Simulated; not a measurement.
Consider CH$_{2}$AlF$_{2}$ (charge −1).

The calculation's input:

```
crystal:
  periodic: [false, false, false]
  atoms:
    - {symbol: F, position_ang: [0.545021, -2.122149, 0.600152]}
    - {symbol: C, position_ang: [0.258162, -1.227589, -0.403507]}
    - {symbol: F, position_ang: [0.554424, -1.901096, -1.564750]}
    - {symbol: Al, position_ang: [-0.384924, 0.502814, -0.229713]}
    - {symbol: H, position_ang: [-0.658428, 1.395760, -1.540882]}
    - {symbol: H, position_ang: [-0.670803, 1.112879, 1.232279]}
basis:
  gaussian: {orbitals: "def2-TZVPPD.json"}
total_charge: -1
hamiltonian: {xc: pbe0, dispersion: d4}
output: {orbitals: {seedname: orbitals}}
```

Run with:

```sh
dft run in.yaml --threads 2 --pin off --events-out ev --progress --plain --max-ram 4352MiB
```

Geometry: PBE0-D4/def2-TZVPD; the highest occupied orbital lies above zero, a sign that basis and functional describe the outermost electron poorly.

The calculation used an electronic-structure code, RKS PBE0-D4/def2-TZVPPD.

> What can the converged electron density and electron localisation function tell about the bonding?

C–F (1.37 Å): the density is about 2.1 e/Å³ at the midpoint, with its minimum of 1.6 e/Å³ about 0.5 Å from C; the ELF peaks at about 0.85 between the atoms: a shared but strongly polarised pair.
C–Al (1.85 Å): ρ is about 0.75 e/Å³ halfway; the ELF peaks at about 0.95 in the valence shell of C, 0.7 Å from its nucleus, and is about 0.70 at the midpoint.
Al–H (1.61 Å): the density is about 0.5 e/Å³ at the midpoint; the ELF climbs to about 1 towards the hydrogen.

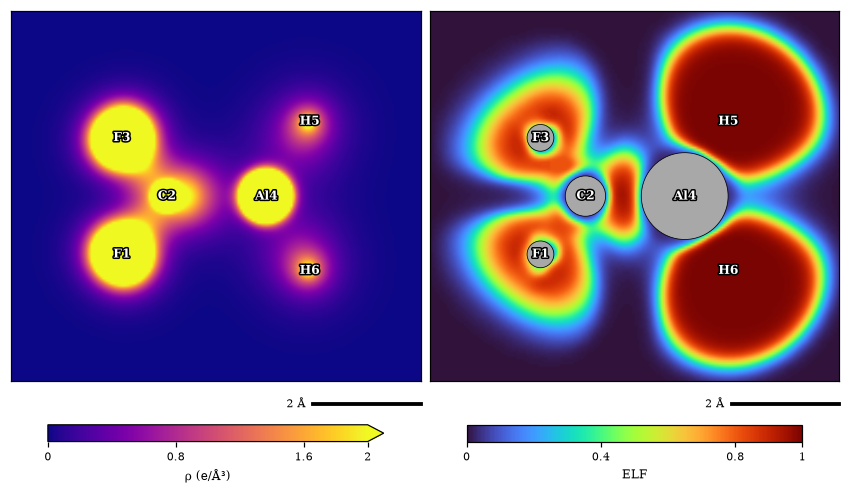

Computed electron density and electron localisation function on the molecular plane, in this order. Grey discs cover the atomic cores in the ELF map. 

Timing: the PBE0-D4/def2-TZVPPD run behind this (6 atoms in its input) took 5.5 s on 2 threads of Arm Neoverse N1. The host was shared with other jobs. The program was a development build.
